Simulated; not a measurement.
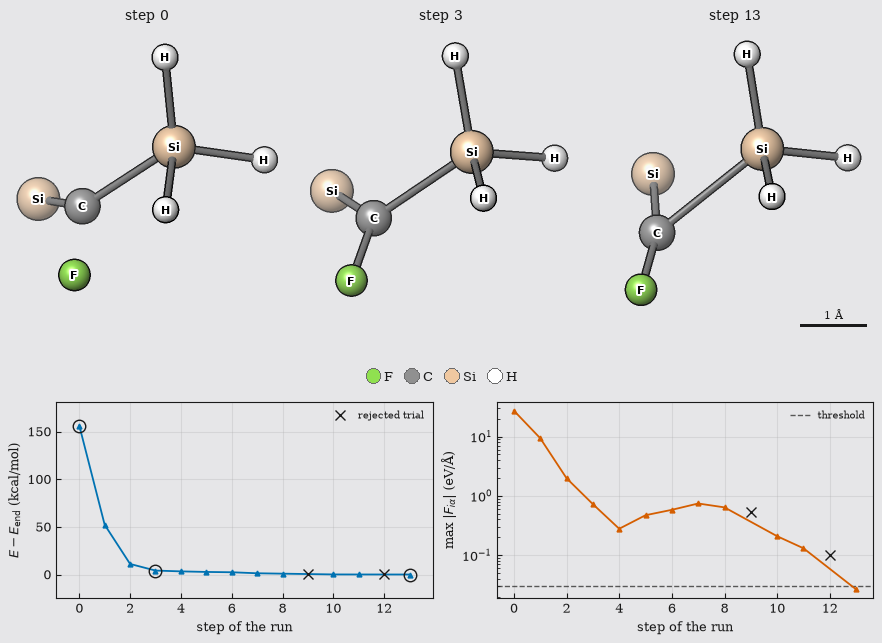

Frames of a relaxation of CH₃FSi₂, marked on the history of the run. The picture is a ball-and-stick view, seen from a free direction.



These are results of RKS PBE-D4/def2-SVP, not measurements. Set-up: force threshold 0.03 eV/Å; at most 250 steps.

Question: What happens along the run?

Answer: The atom that moves furthest after the best rigid fit is a Si atom (0.56 Å). Largest moves by element: Si 0.56 Å, C 0.55 Å, F 0.42 Å, H 0.36 Å. Near-neighbour distances that change, for instance: C–F 1.758 → 1.313 Å, C–Si 1.337 → 1.702 Å, Si–Si 2.877 → 2.532 Å, F–Si 2.592 → 2.899 Å. New bonds form, among them: C–F (1.76 → 1.31 Å). Bond angles that change, for instance: Si–C–Si 132.3° → 82.7°, H–Si–H 104.8° → 106.9°. Over 11 accepted moves (13 points after the start) the energy falls by 156.2 kcal/mol. Largest force component: 27 eV/Å at the start, 0.027 eV/Å at the end. The line search rejected the trial steps at points 9, 12 of the run, counted from 0. The run took 6.5 s on 2 threads of AMD EPYC 9R45 96-Core, on a shared host. From step 0 to 3: an H atom moves most (0.49 Å), energy −152.1 kcal/mol. From step 3 to 13: a Si atom moves most (0.53 Å), energy −4.13 kcal/mol.

```tsv
step	E − E(0), kcal/mol	largest force component, eV/Å	note
0	0.00	27.2458	
1	-104.10	9.3625	
2	-145.16	1.9811	
3	-152.11	0.7248	
4	-152.96	0.2788	
5	-153.56	0.4717	
6	-153.88	0.5814	
7	-154.94	0.7434	
8	-155.36	0.6391	
9	-155.26	0.5310	rejected
10	-156.17	0.2088	
11	-156.21	0.1307	
12	-156.18	0.1020	rejected
13	-156.24	0.0265
```
